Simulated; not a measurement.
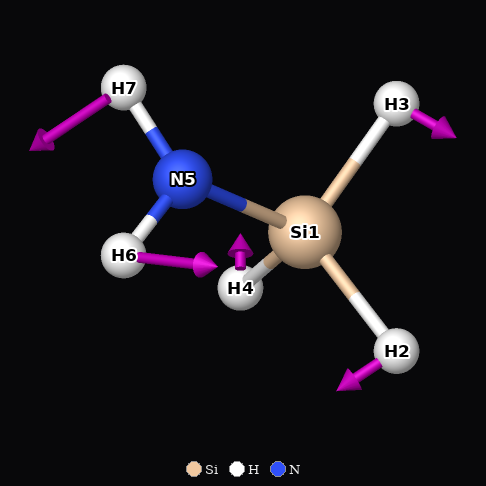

The arrows show one normal mode. Harmonic vibrations computed with RKS PBE0-D4/def2-TZVP at a stationary point of the same level.

Question: Describe the motion.

Answer: A torsion or out-of-plane motion in which bond lengths and bond angles hardly change.

Question: At what wavenumber does it lie?

Answer: 174 cm⁻¹; it is mode 1 of 15 counted from the lowest.

Cost: the PBE0-D4/def2-TZVP vibrational analysis behind this (7 atoms in its input) took 13 s (wall time) on 4 threads of Arm Neoverse V2. The host was shared, so the time is rough. The program was a development build.
